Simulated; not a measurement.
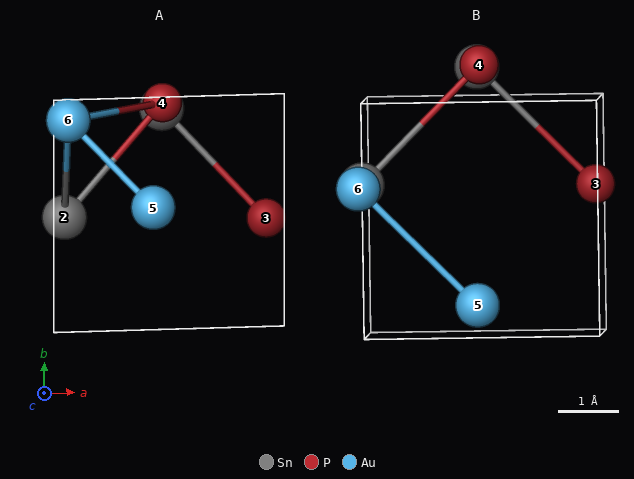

Two geometries of crystalline SnPAu (built on the CaClF-129 type type), drawn at one scale. One is the start of a relaxation, the other its converged end. The picture is a ball-and-stick view of the cell of the calculation, reduced to other axes, seen along the c axis. Lengths and directions refer to the drawn axes.

Method: DFT, PBEsol, plane waves, PAW. Set-up: plane-wave cutoff 420 eV; k-point mesh 4 × 4 × 2; occupations fermi dirac; smearing width 0.05 eV; no spin polarisation; cell and atoms relaxed; force threshold 0.01 eV/Å; at most 120 steps.

Which geometry has the lower energy?

Structure B is the relaxed one. Case: shaken. After 15 accepted moves (16 points after the start) the energy has fallen by 934 meV per atom. The largest force component goes from 15 to 0.0044 eV/Å. The pressure goes from 22.05 to −0.01 GPa. The SCF was repeated once at an unchanged geometry on a basis and grid sized afresh for the cell, which shifted the energy by 0.3 meV per atom at most. The largest move relative to the cell is that of an Au atom, 1.55 Å roughly along −b. Largest moves by element: Au 1.55 Å, Sn 0.70 Å, P 0.70 Å. Cell: a 3.857 → 3.939 Å (+2.1 %), b 3.882 → 3.940 Å (+1.5 %), c 7.801 → 7.826 Å (+0.3 %), α 89.3° → 91.0°, β 89.4° → 91.0°, γ 88.3° → 90.0°. Volume +4.0 %. Some distances before and after: Au–P 3.463 → 2.453 Å, Au–P 3.431 → 2.453 Å, Au–P 3.052 → 3.998 Å, Au–Au 2.036 → 2.800 Å. New bonds form, among them: Au–Au (3.36 → 2.80 Å), Au–Sn (3.40 → 2.72 Å). Among the angles between lasting bonds that change: Sn–Au–Au 122.5° → 81.8°, P–Sn–Au 119.3° → 88.2°, P–Sn–Au 120.7° → 90.5°. The space group (tolerance 0.01 Å) goes from P1 (No. 1) to C2/m (No. 12). The run took 84 s on 2 threads of Arm Neoverse V1, on a shared host, peak memory 0.41 GiB.

Limits of the set-up: the k-point mesh is coarse for a cell with partly filled bands.
